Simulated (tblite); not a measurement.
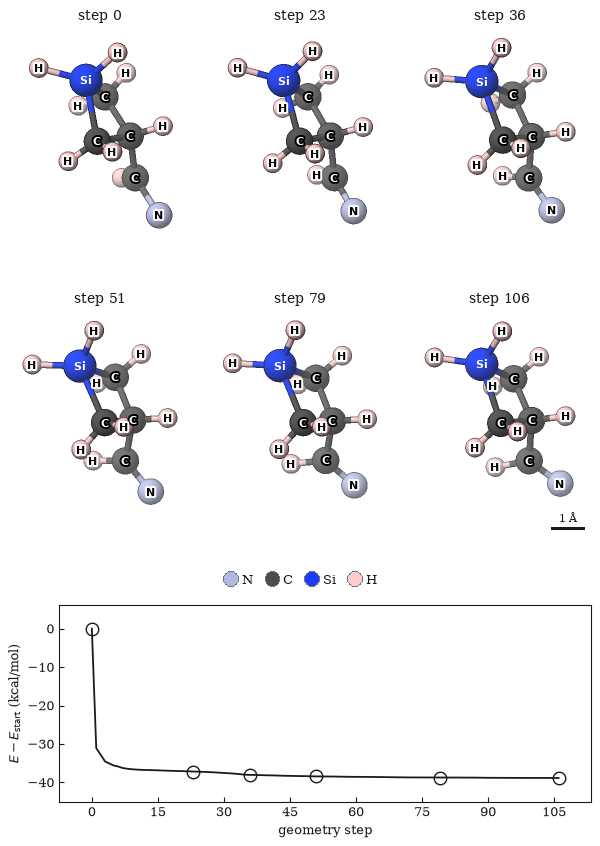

Frames of a relaxation of C4H8NSi (multiplicity 2), marked on the history of the run. Style: ball-and-stick. Shown from a free direction.

Theory: GFN2-xTB geometry optimisation, gas phase in tblite 0.8.0. 

### What happens along the run?

Over 106 geometry steps the energy falls by 38.8 kcal/mol. The atom that moves furthest after the best rigid fit is an H atom (1.10 Å). Largest moves by element: H 1.10 Å, N 0.89 Å, C 0.27 Å, Si 0.17 Å. Near-neighbour distances that change, for instance: C–N 1.447 → 1.218 Å, C–C 1.562 → 1.520 Å, C–C 1.569 → 1.541 Å, H–Si 1.489 → 1.461 Å. Among the angles between lasting bonds that change: C–C–H 119.5° → 111.7°, N–C–C 119.4° → 125.1°, C–C–C 94.7° → 100.4°. Among other motions, torsion angles change about C–C by about 55°. From step 0 to 23: the N atom moves most (0.24 Å), energy −37.2 kcal/mol. From step 23 to 36: an H atom moves most (0.48 Å), energy −0.89 kcal/mol. From step 36 to 51: an H atom moves most (0.41 Å), energy −0.38 kcal/mol. From step 51 to 79: the N atom moves most (0.37 Å), energy −0.29 kcal/mol. From step 79 to 106: an H atom moves most (0.23 Å), energy −0.11 kcal/mol.

Time and hardware: the GFN2-xTB geometry optimisation behind this (14 atoms in its input) took 0.51 s of wall time on one thread of Arm Neoverse V2, with a peak memory of 0.18 GiB. The host was shared with other jobs.
